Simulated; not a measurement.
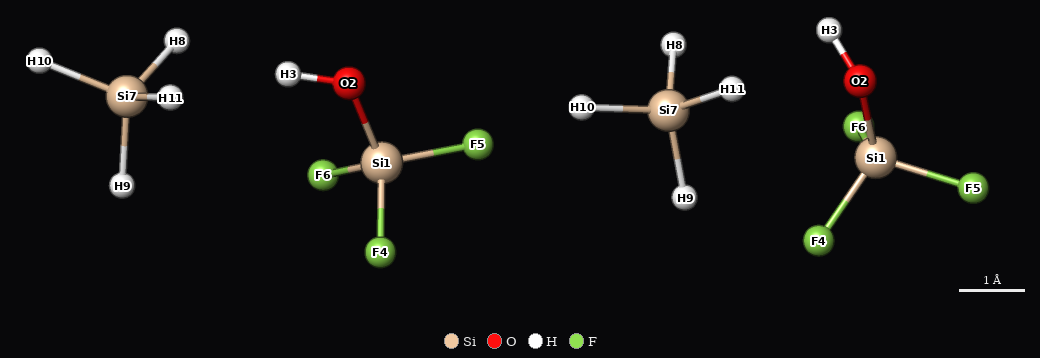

Two geometries of Si2H5OF3, drawn at one scale. One is the start of a relaxation, the other its converged end. The picture is a ball-and-stick view, seen at a tilt.

These are results of RKS B3LYP/def2-SVP, not measurements. (no spin polarisation; force threshold 0.03 eV/Å; at most 50 steps)

> Which one is relaxed?

The left one is the relaxed one. The run was meant to prepare an end point of a later path (reaction) calculation, from a guessed geometry; whether the relaxed structure still is that end point isn't judged here. After 25 accepted moves (28 points after the start) the energy has fallen by 28.0 kJ/mol. Largest force component: 0.88 eV/Å at the start, 0.02 eV/Å at the end. The line search rejected the trial steps at points 3, 10, 12 of the run, counted from 0. The forces were under the threshold at step 11 (counted from 0), but the run went on from there. The atom that moves furthest after the best rigid fit is F4 (1.41 Å). By element the largest moves are F 1.41 Å, H 0.98 Å, Si 0.42 Å, O 0.20 Å. Near-neighbour distances that change, for instance: Si1–Si7 3.435 → 4.247 Å, Si1–O2 1.650 → 1.621 Å, Si7–H11 1.471 → 1.498 Å, Si7–H10 1.496 → 1.489 Å. Among the angles between lasting bonds that change: F4–Si1–F6 108.6° → 106.4°. Among other motions, groups turn about Si1–O2 by about 25°. Cost: 51 s on 4 threads of Arm Neoverse V1, on a shared host, peak memory 0.28 GiB.
